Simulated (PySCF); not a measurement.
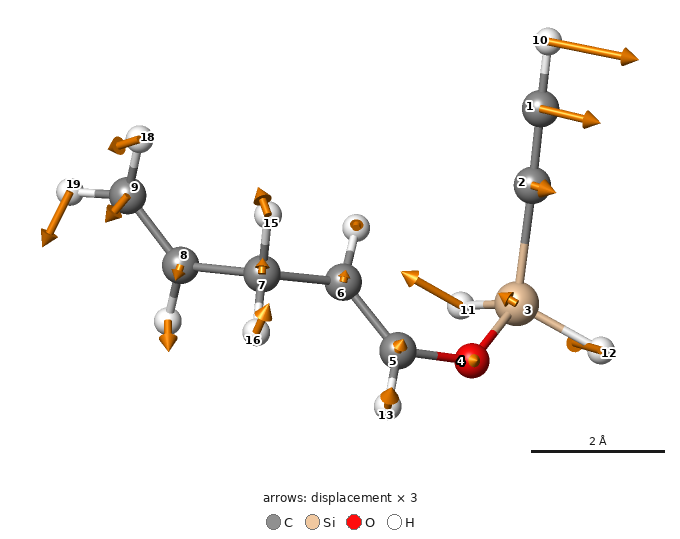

This is a relaxation of C$_{7}$H$_{10}$OSi. The starting structure is drawn; orange arrows show the displacements, 3 times their true length. The two geometries are superimposed by the best rigid fit.

Style: ball-and-stick. Shown at a tilt.

The start comes from GFN2-xTB.

Computed with PBE0-D3(BJ)/def2-SVP geometry optimisation, gas phase (PySCF). 

> Which element moves most?

Hydrogen: up to 0.49 Å, against 0.33 Å for carbon.

> Describe the change and its energy.

The atom that moves furthest after the best rigid fit is an H atom (0.49 Å). Largest moves by element: H 0.49 Å, C 0.33 Å, Si 0.11 Å, O 0.07 Å. Near-neighbour distances that change, for instance: O–Si 1.630 → 1.676 Å, H–Si 1.456 → 1.483 Å, C–Si 1.856 → 1.832 Å, C–H 1.053 → 1.076 Å. Bond angles that change, for instance: Si–O–C 133.8° → 127.3°, O–Si–H 99.2° → 105.2°, H–Si–H 115.8° → 111.7°. Over 10 geometry steps the energy falls by 3.85 kcal/mol. Largest force component: 1.8 eV/Å at the start, 0.023 eV/Å at the end. The run took of the order of 7 core-minutes on a shared host.
